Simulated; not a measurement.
# A workflow on SiNHF3 (SMILES [NH][Si](F)(F)F)

Aim: a series of 122 runs (UPBE0/def2-SVP, PBE0/def2-SVP, UPBE/def2-SVP, PBE/def2-SVP, UB3LYP/def2-SVP, B3LYP/def2-SVP, UHF/def2-SVP, HF/def2-SVP, and more) of F3HNSi and its partners. 

Program for the calculation: unnamed code.

## Step 1: Starting point

SiNHF3 has 6 atoms, charge 0, and is taken as a doublet. SMILES: `[NH][Si](F)(F)F`. Geometry: relaxed at PBE0-D4/def2-TZVP. The run starts from this shape.

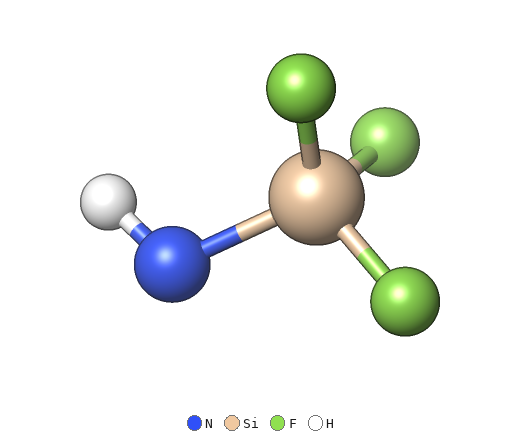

The structure, seen from a chosen angle (nitrogen blue, silicon light orange, fluorine green, hydrogen white).

## Step 2: A geometry optimisation at UPBE0/def2-SVP (paw set gaussian, start density atoms) (run 1)

job.yaml

```yaml
crystal:
  periodic: [false, false, false]
  atoms:
    - {symbol: N, position_ang: [-0.974500, 0.604600, 0.713900]}
    - {symbol: Si, position_ang: [0.193600, -0.089600, -0.346100]}
    - {symbol: F, position_ang: [-0.087100, 0.387600, -1.812600]}
    - {symbol: F, position_ang: [0.123100, -1.661400, -0.330200]}
    - {symbol: F, position_ang: [1.652300, 0.359600, 0.035600]}
    - {symbol: H, position_ang: [-0.865300, 0.335400, 1.693200]}
basis:
  gaussian:
    orbitals: def2-SVP
hamiltonian:
  xc: {name: PBE0}
magnetization:
  spin_polarized: true
  initial_magnetization: 1
relax: {}
```

On the command line:

```console
$ dft run job.yaml --threads 1 --pin off --max-ram 3480MiB --events-out events.jsonl --progress --plain --runs-dir runs
```

Log:

```text
Warning: RAYON_NUM_THREADS=1 ignored (pool sized by the plan → 1); use --threads N
The last accepted step is kept in runs//last_step.txt (removed where the run ends without a failure and the disk answers)
[... 53 lines left out ...]
Total energy: -17515.17431088 eV, -643.6707837134 hartree
[... 6 lines left out ...]
Dipole moment:    -0.049708    -0.039768     0.407703 e Å
```

Run time: 18 s. Hardware: 1 thread of Intel Xeon 6975P-C (Granite Rapids), shared host; peak memory 0.22 GiB.

Step by step:

```tsv
step	energy from the first frame kept (eV)	largest force (eV/Å)
1	0.0000	1.1324
2	-0.0307	0.5959
3	-0.0434	0.0741
4	-0.0435	0.0184
5	-0.0435	0.0126
6	-0.0435	0.0008
```

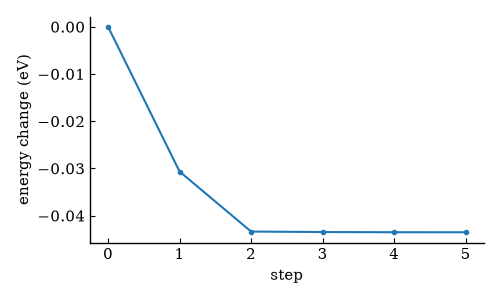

Energy along the run.

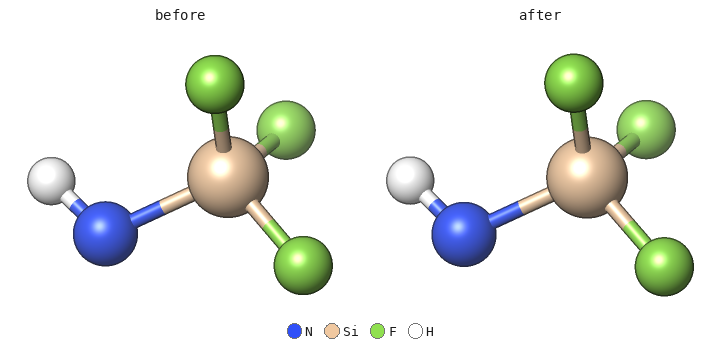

Before and after, at one scale.

After the run. Bond lengths: N1–Si2 1.731 Å, Si2–F3 1.593 Å, Si2–F4 1.599 Å, Si2–F5 1.599 Å, N1–H6 1.028 Å. Angles: N1–Si2–F3 109.9°, N1–Si2–F4 111.5°, N1–Si2–F5 111.3°, F3–Si2–F4 107.7°, F3–Si2–F5 107.7°, F4–Si2–F5 108.6°, Si2–N1–H6 113.6°.

## Step 3: The singlet cation: a geometry optimisation at PBE0/def2-SVP (paw set gaussian, start density atoms) (run 2)

in.yaml

```yaml
crystal:
  periodic: [false, false, false]
  atoms:
    - {symbol: "N", position_ang: [-0.974500, 0.604600, 0.713900]}
    - {symbol: Si, position_ang: [0.193600, -0.089600, -0.346100]}
    - {symbol: F, position_ang: [-0.087100, 0.387600, -1.812600]}
    - {symbol: F, position_ang: [0.123100, -1.661400, -0.330200]}
    - {symbol: F, position_ang: [1.652300, 0.359600, 0.035600]}
    - {symbol: H, position_ang: [-0.865300, 0.335400, 1.693200]}
basis:
  gaussian:
    orbitals: def2-SVP
total_charge: 1
hamiltonian:
  xc: pbe0
relax: {}
```

On the command line:

```console
$ dft run in.yaml --threads 1 --pin off --max-ram 3480MiB --events-out events.jsonl --progress --plain --runs-dir runs
```

Log, cut to the lines that bear on the results:

```text
Warning: RAYON_NUM_THREADS=1 ignored (pool sized by the plan → 1); use --threads N
[... 1 set-up line as earlier in the session ...]
[... 121 lines left out ...]
Total energy: -17503.08319780 eV, -643.2264435034 hartree
[... 6 lines left out ...]
Dipole moment:    -0.335980    -0.010130     0.561614 e Å
```

Run time: 26 s. Hardware: 1 thread of Intel Xeon 6975P-C (Granite Rapids), shared host; peak memory 0.17 GiB.

Step by step:

```tsv
step	energy from the first frame kept (eV)	largest force (eV/Å)
1	0.0000	4.8430
2	-0.2939	3.4785
3	-0.5303	1.2357
4	-0.5734	0.7952
5	-0.6062	0.5777
6	-0.5606	1.9570
7	-0.6616	0.8429
8	-0.7317	1.3421
9	-0.8776	1.6107
10	-1.1178	1.3899
11	-1.1807	1.6126
12	-1.2438	0.6158
13	-1.2630	0.3795
14	-1.2657	0.3721
15	-1.2670	0.0536
16	-1.2673	0.0305
17	-1.2674	0.0111
```

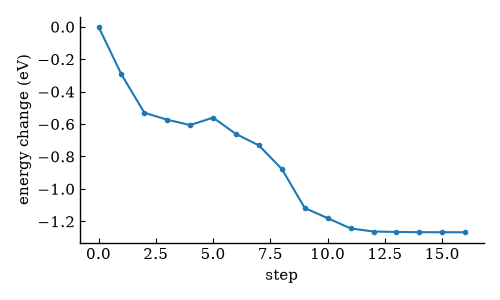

Energy along the run.

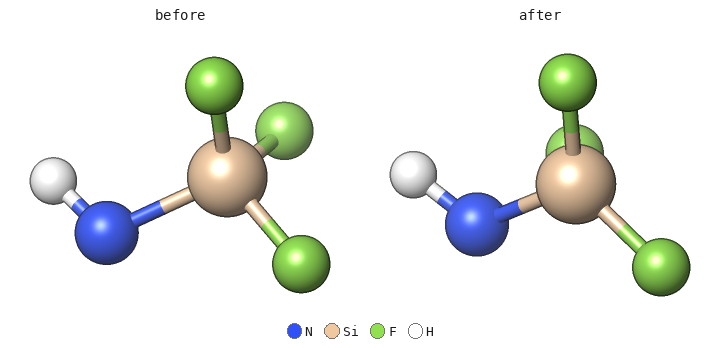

Before and after, at one scale.

After the run. Bond lengths: N1–Si2 1.732 Å, Si2–F3 1.552 Å, Si2–F4 1.556 Å, Si2–F5 1.737 Å, N1–H6 1.038 Å. Angles: N1–Si2–F3 117.3°, N1–Si2–F4 123.4°, N1–Si2–F5 56.4°, F3–Si2–F4 117.2°, F3–Si2–F5 113.8°, F4–Si2–F5 111.6°, Si2–N1–H6 120.1°.

Runs 3 to 39 aren't shown in full; the table further down has their settings and results.

## Step 4: SiF3: a single-point energy at UMP2/def2-SVP (paw set gaussian, start density atoms) (run 40)

input.yaml

```yaml
crystal:
  periodic: [false, false, false]
  atoms:
    - {symbol: Si, position_ang: [0.180252, -0.081367, -0.336822]}
    - {symbol: F, position_ang: [-0.100158, 0.403441, -1.844388]}
    - {symbol: F, position_ang: [0.124934, -1.688529, -0.321570]}
    - {symbol: F, position_ang: [1.676872, 0.362655, 0.049480]}
basis:
  gaussian: {orbitals: def2-SVP}
magnetization: {spin_polarized: true, initial_magnetization: 1}
correlation: {method: mp2, frozen_orbitals: {F: 1, Si: 5}}
```

On the command line:

```console
$ dft run input.yaml --threads 1 --pin off --max-ram 3480MiB --events-out events.jsonl --progress --plain --runs-dir runs
```

Log:

```text
Warning: RAYON_NUM_THREADS=1 ignored (pool sized by the plan → 1); use --threads N
Functional definition: HF
  name "HF"
  exchange = exact_x
  correlation = 0
550 factors; integrals over basis functions are off by at most 4.9e-4 eV
mean field evaluation 1: about -15971.3949 eV, gradient 2.7e1 eV
mean field evaluation 2: about -15971.3969 eV, gradient 2.7e1 eV
mean field evaluation 4: about -15974.3520 eV, gradient 2.0e0 eV
mean field evaluation 8: about -15974.4066 eV, gradient 1.1e-3 eV
mean field -15974.40663608 eV, -587.0486160341 hartree, gradient 1.6e-6 eV, S^2 0.752116; 0 other end points of the search recorded, 0 dependent functions left out
8 core orbitals not correlated: weight in the atoms' cores, before any rotation towards them, 1.000 or more for the frozen orbitals, at most 0.000 for the correlated occupied ones
reference -15974.40663608 eV, -587.0486160341 hartree; 13, 12 occupied and 39, 40 virtual orbitals, 550 factors
second order -17.12110554 eV of doubles, -0.00000000 eV of singles
Total energy: -15991.52774162 eV, -587.6778050576 hartree
```

It took 0.3 s on 1 thread of Intel Xeon 6975P-C (Granite Rapids), shared host.

Runs 41 to 123 aren't shown in full; the table further down has their settings and results.

## Step 5: SiNF3: a single-point energy at BLYP/def2-SVP (paw set gaussian, start density atoms) (run 124)

in.yaml

```yaml
crystal:
  periodic: [false, false, false]
  atoms:
    - {symbol: N, position_ang: [-1.046448, 0.685538, 0.561568]}
    - {symbol: Si, position_ang: [0.229140, -0.123923, -0.303619]}
    - {symbol: F, position_ang: [-0.226071, 0.476571, -1.719040]}
    - {symbol: F, position_ang: [0.218902, -1.717802, -0.319787]}
    - {symbol: F, position_ang: [1.731877, 0.280416, 0.041478]}
basis:
  gaussian:
    orbitals: def2-SVP
hamiltonian:
  xc: {name: BLYP}
```

On the command line:

```console
$ dft run in.yaml --threads 1 --pin off --max-ram 3480MiB --events-out events.jsonl --progress --plain --runs-dir runs
```

Log:

```text
Warning: RAYON_NUM_THREADS=1 ignored (pool sized by the plan → 1); use --threads N
Functional definition: BLYP
  name "BLYP"
  parameter beta = 0.0042
  parameter a = 0.04918
  parameter b = 0.132
  parameter c = 0.2533
  parameter d = 0.349
  exchange = b88_x(beta = beta)
  correlation = lyp_c(a = a, b = b, c = c, d = d)
812 factors; their error is unknown
mean field evaluation 1: about -17501.7708 eV, gradient 5.7e1 eV
mean field evaluation 2: about -17489.4460 eV, gradient 1.0e2 eV
mean field evaluation 4: about -17506.7254 eV, gradient 1.1e1 eV
mean field evaluation 8: about -17506.9831 eV, gradient 3.6e0 eV
mean field evaluation 16: about -17506.9437 eV, gradient 2.4e-4 eV
mean field evaluation 32: about -17506.8733 eV, gradient 6.1e0 eV
mean field -17506.94367984 eV, -643.3683136014 hartree, gradient 2.5e-5 eV, S^2 0.000000; 3 other end points of the search recorded, 0 dependent functions left out
reference -17506.94390994 eV, -643.3683220574 hartree; 24, 24 occupied and 50, 50 virtual orbitals, 812 factors
Total energy: -17506.94390994 eV, -643.3683220574 hartree
```

Run time: 1.4 s. Hardware: 1 thread of Intel Xeon 6975P-C (Granite Rapids), shared host.

(Part 1 of 2 ends here.)
